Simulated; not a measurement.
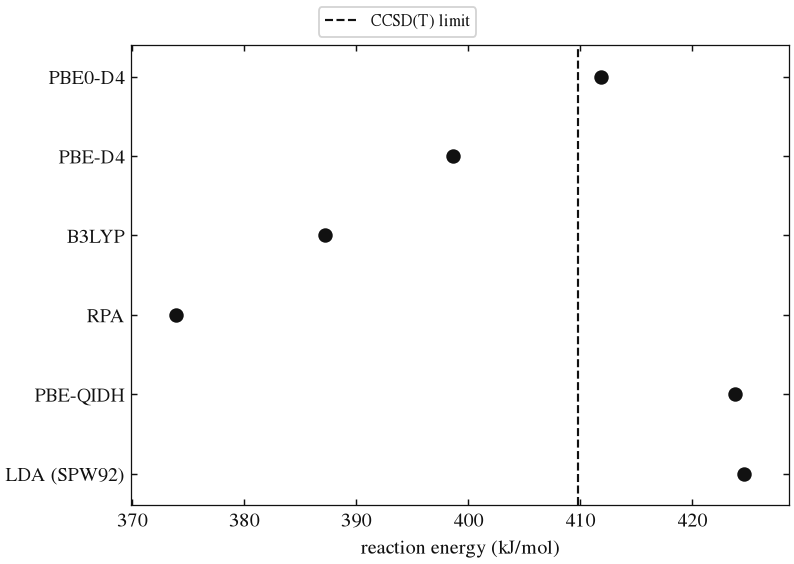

Electronic reaction energy of C₂H₈OSi (CO[SiH2]C) → C₂H₆O (COC) + SiH₂ ([SiH2]) [singlet] (SMILES in brackets) at several levels (functionals in def2-TZVPP unless a basis is named), isolated molecules at PBE0-D4 triple-zeta geometries, minima by their frequencies, no zero-point or thermal terms. The line is frozen-core CCSD(T) at the basis limit (MP2 extrapolated from triple and quadruple zeta, plus CCSD(T) less MP2 in a smaller set). RPA and PBE-QIDH hold a correlation term that converges slowly with the basis, so part of the distance to the limit is basis error. No dispersion term is added to B3LYP and PBE-QIDH. The limit lies 10.6 kJ/mol from CCSD(T)/def2-TZVPP, so the line itself is uncertain by a part of that.

Q: Which level comes closest to the line (CCSD(T) limit), and which misses most?

A: Closest PBE0-D4 (411.8 kJ/mol), against 409.8 kJ/mol; farthest RPA (373.9 kJ/mol).

Q: What range do the values span, the line included?

A: From 373.9 kJ/mol (RPA) to 424.6 kJ/mol (LDA (SPW92)).

Known limits of this run: one conformer of each flexible molecule.
